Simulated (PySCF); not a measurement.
Excited-state calculation, with input and output: C3H3CuF3N

The run: excited-state calculation of C3H3CuF3N (Cu(NCMe)(CF3)), SMILES CC#[N]->[Cu][C](F)(F)F. Method and program: TDDFT B3LYP/def2-SVPD, vertical, gas phase, core orbitals frozen in the response (PySCF 2.14.0).

The geometry comes from this level: PBE0-D3(BJ)/def2-SVP. It belongs to a series of runs on one base structure; here: anion: Cl to CF3.

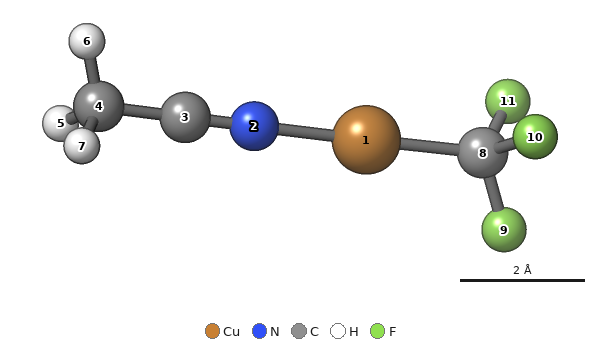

The structure as given in the input (ball-and-stick view, seen at a tilt; atoms are numbered from 1 in the order of the input). Sticks mark near contacts. Bond lengths as drawn: Cu–N 1.88 Å, C–C 1.45 Å, C–Cu 1.95 Å, C–F 1.36 Å, C–H 1.10 Å and C–N 1.15 Å.

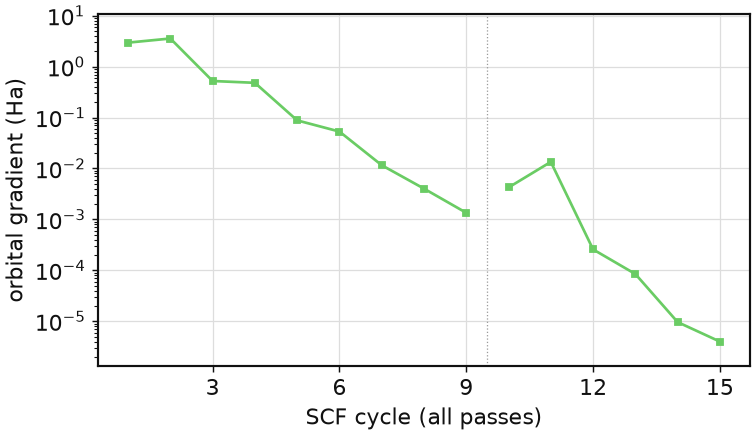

Convergence of the self-consistent field: orbital gradient against the SCF cycle. The dotted line marks the change from a coarse to the final integration grid. The first 9 cycles use a coarse grid, the final grid takes over at cycle 10, and the field converges after 15 cycles in all.

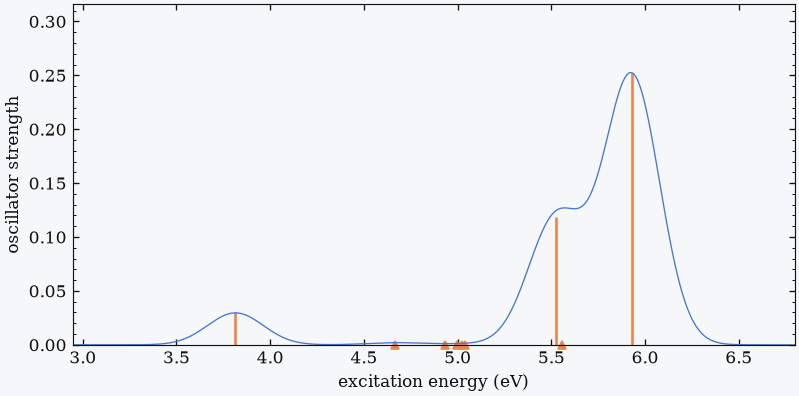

Computed excitations as sticks (degenerate states added up, dark ones marked on the axis), with a Gaussian envelope of 0.35 eV full width at half maximum, scaled to the tallest. Of the 15 states the lowest lies at 3.81 eV (f = 0.015); the strongest line is at 5.93 eV, or 209 nm (f = 0.253, summed over 2 states that lie within 0.004 eV).

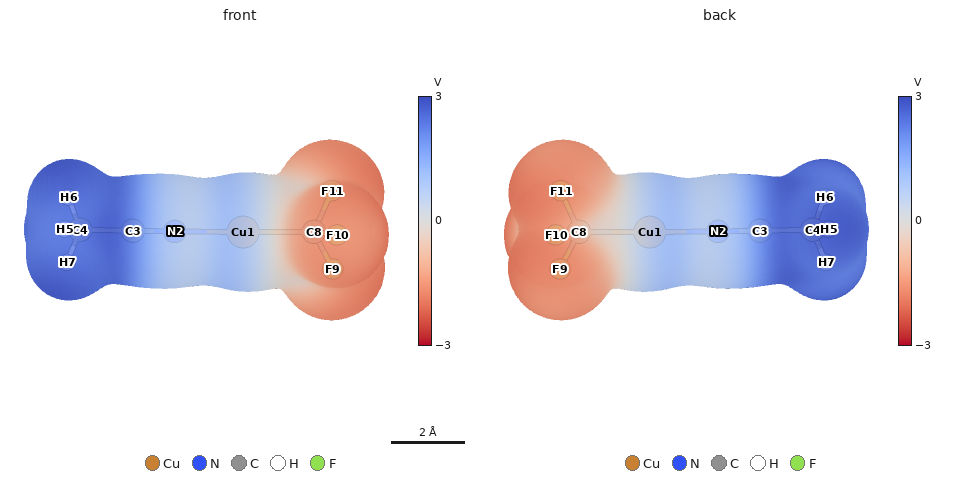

The electrostatic potential painted on the density surface at 0.004 e/bohr³, seen face on and from behind; red is negative and blue positive. A positive charge is drawn to the negative regions and a negative charge to the positive ones. Its dipole moment is 12.25 D.

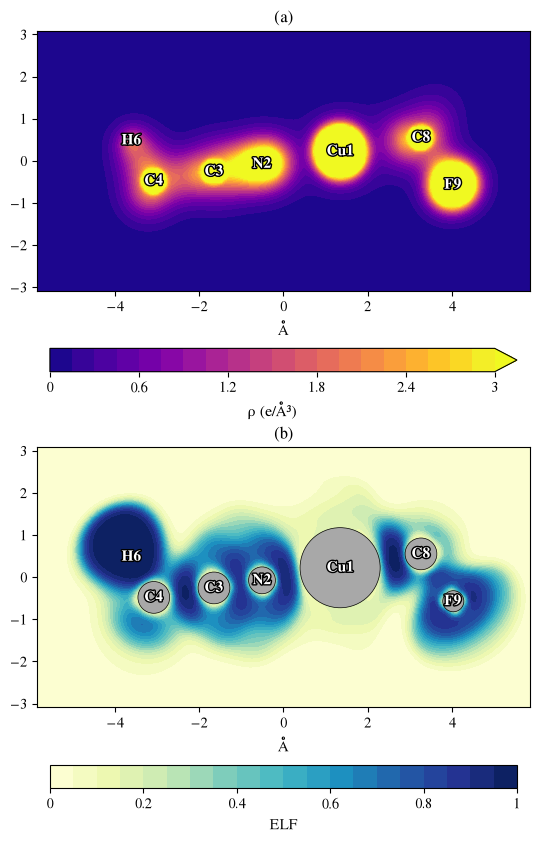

(a) total electron density; (b) electron localisation function on the plane of atoms Cu1, C8 and F9. Grey discs, where drawn, cover atomic cores. C–N (1.15 Å): ρ is about 3.5 e/Å³ halfway; the ELF peaks at about 0.90 between the atoms (a multiple bond by its length, whose ELF region spreads away from the axis). C–F (1.36 Å): ρ at the midpoint is about 2.2 e/Å³, with its minimum of 1.7 e/Å³ about 0.5 Å from C; the ELF peaks at about 0.85 between the atoms (a shared but strongly polarised pair).

These pictures come from the run below.

Input file:
```
{"job": {"kind": "uv", "xc": "B3LYP", "basis": "def2-SVPD", "ip": false, "nstates": 15}, "charge": 0, "multiplicity": 1}
Cu     0.011923    -0.019728    -1.314812
N      0.004570    -0.036323     0.562761
C     -0.002011    -0.035410     1.716898
C     -0.010269    -0.032523     3.162975
H     -0.928712     0.448016     3.529993
H      0.861891     0.521168     3.540081
H      0.026827    -1.065384     3.538466
C      0.027784     0.020521    -3.261267
F     -1.052987    -0.560485    -3.848579
F      1.097941    -0.606580    -3.820416
F      0.061093     1.281218    -3.775210
```

The first line tells a small driver script what to run in PySCF; the rest is the geometry in Å.

Command:
```bash
OMP_NUM_THREADS=1 python <driver script> task.json out
```

Output:
```
coarse grid: 51416 points
cycle   1  E = -2109.3377452561  dE =  1.469e+00  |g| = 2.962e+00  |ddm| = 6.255e+00
cycle   2  E = -2107.9393874259  dE =  1.398e+00  |g| = 3.568e+00  |ddm| = 2.160e+01
cycle   3  E = -2110.3964560147  dE = -2.457e+00  |g| = 5.225e-01  |ddm| = 1.996e+01
cycle   4  E = -2110.4033149415  dE = -6.859e-03  |g| = 4.812e-01  |ddm| = 6.369e-01
cycle   5  E = -2110.4361216298  dE = -3.281e-02  |g| = 8.805e-02  |ddm| = 3.694e-01
cycle   6  E = -2110.4370017978  dE = -8.802e-04  |g| = 5.312e-02  |ddm| = 1.303e-01
cycle   7  E = -2110.4375652312  dE = -5.634e-04  |g| = 1.160e-02  |ddm| = 4.731e-02
cycle   8  E = -2110.4375905770  dE = -2.535e-05  |g| = 4.023e-03  |ddm| = 1.961e-02
cycle   9  E = -2110.4375930834  dE = -2.506e-06  |g| = 1.349e-03  |ddm| = 6.055e-03
final grid: 108584 points
cycle  10  E = -2110.4374631549  dE =  2.300e-06  |g| = 4.241e-03  |ddm| = 9.152e-03
cycle  11  E = -2110.4374397729  dE =  2.338e-05  |g| = 1.348e-02  |ddm| = 2.358e-02
cycle  12  E = -2110.4374657448  dE = -2.597e-05  |g| = 2.578e-04  |ddm| = 1.787e-02
cycle  13  E = -2110.4374657582  dE = -1.339e-08  |g| = 8.472e-05  |ddm| = 3.381e-04
cycle  14  E = -2110.4374657598  dE = -1.624e-09  |g| = 9.632e-06  |ddm| = 8.761e-05
cycle  15  E = -2110.4374657598  dE = -1.091e-11  |g| = 3.989e-06  |ddm| = 1.310e-05
converged SCF energy = -2110.4374657598

Static polarisability (au): isotropic 72.957, principal 56.495 56.510 105.864

Singlet excitations
state   eV       nm        f      main configurations
  1   3.8137    325.1   0.01504   H->L 0.98
  2   3.8150    325.0   0.01497   H->L+1 0.98
  3   4.6661    265.7   0.00200   H->L+2 0.95
  4   4.9344    251.3   0.00000   H-1->L 0.50, H-2->L+1 0.49
  5   4.9354    251.2   0.00001   H-2->L 0.50, H-1->L+1 0.48
  6   4.9962    248.2   0.00000   H-3->L 0.52, H-4->L+1 0.45
  7   5.0229    246.8   0.00042   H-1->L+1 0.41, H-2->L 0.40
  8   5.0231    246.8   0.00041   H-2->L+1 0.41, H-1->L 0.40
  9   5.0415    245.9   0.00000   H-4->L+1 0.43, H-3->L 0.36
 10   5.0417    245.9   0.00000   H-4->L 0.40, H-3->L+1 0.39
 11   5.5268    224.3   0.11823   H->L+3 0.40, H-3->L+1 0.25, H-4->L 0.24
 12   5.5548    223.2   0.00045   H-5->L 0.97
 13   5.5566    223.1   0.00116   H-5->L+1 0.96
 14   5.9277    209.2   0.12662   H->L+4 0.92
 15   5.9295    209.1   0.12596   H->L+5 0.91

Triplet excitations (Tamm-Dancoff, eV): 3.6190 3.6208 4.5032 4.7283
```

Results in brief:

```json
{"quantity": "outcome", "value": "converged"}
{"quantity": "total energy", "value": "−2110.437466 hartree"}
{"quantity": "HOMO", "value": "−6.16 eV"}
{"quantity": "LUMO", "value": "−1.47 eV"}
{"quantity": "dipole moment", "value": "12.25 D"}
{"quantity": "mean polarisability", "value": "72.96 a.u."}
{"quantity": "lowest singlet excitation", "value": "3.81 eV"}
{"quantity": "hardware", "value": "1 CPU thread, shared host"}
{"quantity": "wall time", "value": "71 s"}
{"quantity": "peak memory", "value": "0.92 GiB"}
```

Hardware used: one thread of Arm Neoverse V1. The machine was shared with other jobs.
